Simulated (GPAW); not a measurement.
## Sc K ELNES/XANES of ScF3 (R-3c) from DFT

What does one-electron theory with a core hole give for the Sc K edge of ScF3 (R-3c)?

Method: X-ray absorption from dipole matrix elements to empty bands, plane-wave PAW LDA, in GPAW 26.7.0.

## 1. The structure

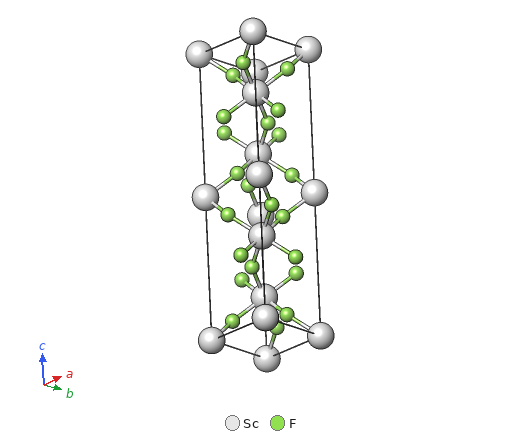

The cell as given, from a free direction (scandium white, fluorine green). This picture shows the conventional cell, with its axes. Bonds to atoms that aren't drawn are left out. Some periodic images of atoms are drawn too.

Structure file:

```
Sc F
1.0
     2.62222    1.51394    4.70307
    -2.62222    1.51394    4.70307
     0.00000   -3.02788    4.70307
Sc F
2 6
Direct
  0.00000 0.00000 0.00000
  0.50000 0.50000 0.50000
  0.25000 0.85230 0.64770
  0.85230 0.64770 0.25000
  0.64770 0.25000 0.85230
  0.75000 0.14770 0.35230
  0.14770 0.35230 0.75000
  0.35230 0.75000 0.14770
```

## 2. Ground state of the crystal

A plain self-consistent run shows whether there is a gap, which decides the set-up of the core-hole run.

scf.py reads:

```python
import numpy as np
from ase import Atoms
from ase.parallel import parprint, paropen
from gpaw import GPAW, PW, FermiDirac, Mixer, MixerDif, setup_paths
from gpaw.test import gen
setup_paths.insert(0, '.')
gen('Sc', name='nch1s', xcname='LDA', corehole=(1, 0, 0), write_xml=True)
from gpaw.mpi import world
world.barrier()

atoms = Atoms('Sc2F6',
    cell=[[2.62222037, 1.51393964, 4.70307],
     [-2.62222037, 1.51393964, 4.70307],
     [0, -3.02787928, 4.70307]],
    scaled_positions=[[0, 0, 0],
     [0.5, 0.5, 0.5],
     [0.25, 0.8523, 0.6477],
     [0.8523, 0.6477, 0.25],
     [0.6477, 0.25, 0.8523],
     [0.75, 0.1477, 0.3523],
     [0.1477, 0.3523, 0.75],
     [0.3523, 0.75, 0.1477]],
    pbc=True)
atoms.calc = calc = GPAW(legacy_gpaw=True, mode=PW(500, force_complex_dtype=True), xc='LDA', setups={0: 'nch1s'},
    kpts={'size': (6, 6, 6), 'gamma': True}, occupations=FermiDirac(0.05),
    charge=0, mixer=Mixer(0.1, 5, 50), maxiter=150,
    convergence={'density': 0.0001, 'eigenstates': 1e-6}, txt='scf.txt')
energy = atoms.get_potential_energy() + calc.get_reference_energy()
ef = calc.get_fermi_level()
out = dict(energy=energy, fermi=ef, forces=atoms.get_forces().tolist())
parprint(f'all-electron energy {energy:.4f} eV, Fermi level {ef:.4f} eV')
ev = np.array([[calc.get_eigenvalues(k, s) for k in range(len(calc.get_ibz_k_points()))] for s in range(calc.get_number_of_spins())])
out['homo'], out['lumo'], out['counts'] = ev[ev < ef].max(), ev[ev > ef].min(), sorted(set((ev < ef).sum((0, 2)).tolist()))
out['filled'] = (ev[:, 0] < ef).sum(1).tolist()
import json
with paropen('out.json', 'w') as f:
    json.dump(out, f)
```

The run is started by

```
> OMP_NUM_THREADS=1 mpirun -n 2 gpaw python scf.py
```

Numbers of over 12 decimals in the logs are rounded to 6 here.

Log:

```text
Input parameters:
  convergence: {density: 0.0001,
                eigenstates: 1e-06}
  kpts: {gamma: True,
         size: (6, 6, 6)}
  maxiter: 150
  mixer: {backend: pulay,
          beta: 0.1,
          method: separate,
          nmaxold: 5,
          weight: 50}
  mode: {ecut: 500.0,
         force_complex_dtype: True,
         name: pw}
  occupations: {fixmagmom: False,
                name: fermi-dirac,
                width: 0.05}
  setups: {0: nch1s}

Initialize ...

[... PAW data sets ...]

Reference energy: -57677.009178  # eV

Spin-paired calculation

[... convergence settings ...]
Symmetries present (total): 2
  [... symmetry matrices ...]

216 k-points: 6 x 6 x 6 Monkhorst-Pack grid + [1/12,1/12,1/12]
112 k-points in the irreducible part of the Brillouin zone
       k-points in crystal coordinates                weights
   0:     0.00000000    0.00000000    0.00000000          1/216
   1:     0.00000000    0.00000000    0.16666667          2/216
   2:     0.00000000    0.00000000    0.33333333          2/216
   3:     0.00000000    0.00000000    0.50000000          1/216
   4:     0.00000000    0.16666667   -0.33333333          2/216
   5:     0.00000000    0.16666667   -0.16666667          2/216
   6:     0.00000000    0.16666667    0.00000000          2/216
   7:     0.00000000    0.16666667    0.16666667          2/216
   8:     0.00000000    0.16666667    0.33333333          2/216
   9:     0.00000000    0.16666667    0.50000000          2/216
          ...
 111:     0.50000000    0.50000000    0.50000000          1/216

Wave functions: Plane wave expansion
  Cutoff energy: 500.000 eV
  Number of coefficients (min, max): 2828, 2892
  Pulay-stress correction: 0.000000 eV/Ang^3 (de/decut=0.000000)
  Using FFTW library
  Wavefunction extrapolation:
    Improved wavefunction reuse through dual PAW basis

Occupation numbers: Fermi-Dirac:
  width: 0.0500  # eV

Eigensolver
   Davidson(niter=2)

Densities:
  Coarse grid: 30*30*30 grid
  Fine grid: 60*60*60 grid
  Total Charge: 0.000000

Density mixing:
  Method: separate
  Backend: pulay
  Linear mixing parameter: 0.1
  old densities: 5
  Width of damping distribution: 1.1
  Damping of long wavelength oscillations: 50

[... Hamiltonian set-up ...]
Number of atoms: 8
Number of atomic orbitals: 50
Number of bands in calculation: 43
Number of valence electrons: 64
Bands to converge: occupied

... initialized

Initializing position-dependent things.

Density initialized from atomic densities
Creating initial wave functions:
  43 bands from LCAO basis set

              F
        F     F
            Sc
          F     F
          F

            Sc

Atomic positions and initial magnetic moments

Positions:
   0 Sc     0.000000    0.000000    0.000000    ( 0.0000,  0.0000,  0.0000)
   1 Sc     0.000000    0.000000    7.054605    ( 0.0000,  0.0000,  0.0000)
   2 F     -1.579363   -0.292342    8.230373    ( 0.0000,  0.0000,  0.0000)
   3 F      0.536506    1.513940    8.230373    ( 0.0000,  0.0000,  0.0000)
   4 F      1.042857   -1.221598    8.230373    ( 0.0000,  0.0000,  0.0000)
   5 F      1.579363    0.292342    5.878838    ( 0.0000,  0.0000,  0.0000)
   6 F     -0.536506   -1.513940    5.878838    ( 0.0000,  0.0000,  0.0000)
   7 F     -1.042857    1.221598    5.878838    ( 0.0000,  0.0000,  0.0000)

Unit cell:
           periodic     x           y           z      points  spacing
  1. axis:    yes    2.622220    1.513940    4.703070    30     0.1441
  2. axis:    yes   -2.622220    1.513940    4.703070    30     0.1441
  3. axis:    yes    0.000000   -3.027879    4.703070    30     0.1441

  Lengths:   5.593471   5.593471   5.593471
  Angles:   55.912885  55.912885  55.912885

Effective grid spacing dv^(1/3) = 0.1607

iter:   1   -59.212409
iter:   2   -57.462611   -0.66  -1.16
iter:   3   -55.475662   -0.46  -1.25
iter:   4   -55.511228   -1.07  -1.51
iter:   5   -55.521573   -1.76  -1.66
iter:   6   -55.500832c  -1.79  -2.35
iter:   7   -55.501177c  -2.61  -2.64
iter:   8   -55.499022c  -3.35  -2.65
iter:   9   -55.499249c  -4.01  -2.77
iter:  10   -55.499218c  -4.85  -3.34
iter:  11   -55.499084c  -4.12  -3.37
iter:  12   -55.499002c  -5.21  -3.45
iter:  13   -55.499002c  -5.85  -4.23c
iter:  14   -55.499002c  -6.75c -4.37c

Converged after 14 iterations.

Dipole moment: (-0.000000, -0.000000, 0.000000) |e|*Ang

Energy contributions relative to reference atoms: (reference = -57677.009178)

Kinetic:        +55.697140
Potential:      -63.452566
External:        +0.000000
XC:             -49.132949
Entropy (-ST):   -0.000000
Local:           +1.389373
SIC:             +0.000000
--------------------------
Free energy:    -55.499002
Extrapolated:   -55.499002

Showing only first 2 kpts
 Kpt  Band  Eigenvalues  Occupancy
  0    30     -1.82761    2.00000
  0    31     -1.82756    2.00000
  0    32      4.90352    0.00000
  0    33      4.90353    0.00000

  1    30     -1.84765    2.00000
  1    31     -1.82640    2.00000
  1    32      4.99430    0.00000
  1    33      5.00608    0.00000

Fermi level: 0.92130

Gap: 6.721 eV
Transition (v -> c):
  (s=0, k=29, n=31, [0.17, -0.17, 0.17]) -> (s=0, k=0, n=32, [0.00, 0.00, 0.00])
Direct/indirect transitions are different
Direct gap: 6.728 eV
Transition at: (s=0, k=95, n=31, [0.50, 0.00, 0.50])

Forces in eV/Ang:
  0 Sc    0.00000    0.00000    0.00000
  1 Sc    0.00000    0.00000    0.00000
  2 F     0.00853   -0.01585    0.00049
  3 F    -0.01786    0.00050    0.00051
  4 F     0.00949    0.01545    0.00046
  5 F    -0.00853    0.01585   -0.00049
  6 F     0.01786   -0.00050   -0.00051
  7 F    -0.00949   -0.01545   -0.00046
Scalar-relativistic atomic LDA calculation for Sc (Scandium, Z=21)
Core hole in 1s state (1s occupation: 2.0)
600 radial gridpoints.
|------------------------------------------------|
|------------------------------------------------|
[... the atom generator's iteration count ...]

Energy contributions:
-------------------------
Kinetic:     +767.457608
XC:           -37.092069
Potential:  -1492.606323
-------------------------
Total:       -762.240784

state      eigenvalue         ekin         rmax
-----------------------------------------------
1s^2.0 :  -161.115533   213.479235        0.048
2s^2.0 :   -17.378234    36.310250        0.284
2p^6.0 :   -14.259882    35.282801        0.232
3s^2.0 :    -2.010394     7.346128        0.926
3p^6.0 :    -1.233599     6.170333        0.967
3d^1.0 :    -0.125875     2.904225        1.096
4s^2.0 :    -0.157729     0.781674        3.069
4p^0.0 :    -0.055869     0.428549        4.035
-----------------------------------------------
(units: Bohr and Hartree)

Generating PAW setup
Kinetic energy of the core from tauc = 714.815722
Cutoffs:
rc(s)=2.320
rc(p)=2.420
rc(d)=2.260
rc(vbar)=2.260
rc(comp)=2.320
rc(nct)=2.420

Kinetic energy of the core states: 711.275779
Charge: 0.0
Core electrons: 10.0
Valence electrons: 11.0
Pseudo-core charge: 0.000003
Shape function alpha=1.858
Pseudo-electron charge 5.370589
state    eigenvalue         norm
--------------------------------
3s(2) :    -2.010394     0.485647
4s(2) :    -0.157729     0.974367
3p(6) :    -1.233599     0.308068
4p(0) :    -0.055869     0.980668
3d(1) :    -0.125875     0.602148
*d    :     0.874125
--------------------------------

Diagonalizing with gridspacing h=0.050

state   all-electron     PAW
-------------------------------
3s:      -2.010394    -2.010857
3p:      -1.233599    -1.234662
3d:      -0.125875    -0.126424
*f:                    0.063053
-------------------------------
all-electron energy -57732.5082 eV, Fermi level 0.9213 eV
```

Wall time 2.4 min (2 MPI ranks of Arm Neoverse V2, shared host); peak memory 0.41 GiB; 4.8 min of CPU time.

The mesh shows a gap of 6.72 eV, so the hole is first treated in a charged cell, without the excited electron.

## 3. Cell without a hole, the energy reference

The photon energy needs a difference of total energies, so the cell and mesh of the coming hole run are first run without a hole.

This run holds the same structure in another cell (a 5.593 → 5.244 Å, b 5.593 → 5.244 Å, α 55.9 → 118.0°, β 55.9 → 118.0°, γ 55.9 → 60.0°).

scf.py, as its differences from that of step 2:

```diff
@@ -11,4 +11,4 @@
 atoms = Atoms('Sc2F6',
-    cell=[[2.62222037, 1.51393964, 4.70307],
-     [-2.62222037, 1.51393964, 4.70307],
+    cell=[[2.62222037, 4.54181892, 0],
+     [-2.62222037, 4.54181892, 0],
      [0, -3.02787928, 4.70307]],
@@ -16,11 +16,11 @@
      [0.5, 0.5, 0.5],
-     [0.25, 0.8523, 0.6477],
-     [0.8523, 0.6477, 0.25],
-     [0.6477, 0.25, 0.8523],
-     [0.75, 0.1477, 0.3523],
-     [0.1477, 0.3523, 0.75],
-     [0.3523, 0.75, 0.1477]],
+     [0.25, 0.8523, 0.75],
+     [0.8523, 0.6477, 0.75],
+     [0.6477, 0.25, 0.75],
+     [0.75, 0.1477, 0.25],
+     [0.1477, 0.3523, 0.25],
+     [0.3523, 0.75, 0.25]],
     pbc=True)
 atoms.calc = calc = GPAW(legacy_gpaw=True, mode=PW(500, force_complex_dtype=True), xc='LDA', setups={0: 'nch1s'},
-    kpts={'size': (6, 6, 6), 'gamma': True}, occupations=FermiDirac(0.05),
+    kpts={'size': (4, 4, 4), 'gamma': True}, occupations=FermiDirac(0.02),
     charge=0, mixer=Mixer(0.1, 5, 50), maxiter=150,
```

Log:

```text
Input parameters:
  convergence: {density: 0.0001,
                eigenstates: 1e-06}
  kpts: {gamma: True,
         size: (4, 4, 4)}
  maxiter: 150
  mixer: {backend: pulay,
          beta: 0.1,
          method: separate,
          nmaxold: 5,
          weight: 50}
  mode: {ecut: 500.0,
         force_complex_dtype: True,
         name: pw}
  occupations: {fixmagmom: False,
                name: fermi-dirac,
[...]
4s(2) :    -0.157729     0.974367
3p(6) :    -1.233599     0.308068
4p(0) :    -0.055869     0.980668
3d(1) :    -0.125875     0.602148
*d    :     0.874125
--------------------------------

Diagonalizing with gridspacing h=0.050

state   all-electron     PAW
-------------------------------
3s:      -2.010394    -2.010857
3p:      -1.233599    -1.234662
3d:      -0.125875    -0.126424
*f:                    0.063053
-------------------------------
all-electron energy -57732.5042 eV, Fermi level 0.9205 eV
[key lines of the parts left out:]
Converged after 13 iterations.
Dipole moment: (0.000000, -0.000000, 0.000000) |e|*Ang
Free energy:    -55.495006
Fermi level: 0.92049
```

Elapsed: 42 s, on 2 MPI ranks; peak memory 0.28 GiB.

Reference energy: -57732.504 eV with the cores included.

(Part 1 of 2 ends here.)

[Banner, clock and machine lines of the logs are left out without a mark of their own.]

[Logs are printed without paths, hosts, clocks, repeated set-up lines and the standing remarks that a program may print on its own settings, such as how far it seeks lower states.]

[Hosts, paths, dates, database ids (printed as entryN), source tags and the programs' standing remarks are cut or masked in the printed files.]

[Lists of maxima count a maximum above −3 eV only where it reaches 4 % of the highest in the window and stands out from its surroundings by 2 % of it (1.5 % where it reaches 55 %); shoulders and weaker maxima are passed over, and of the rest the first, up to two pre-edge ones and the few strongest are named.]
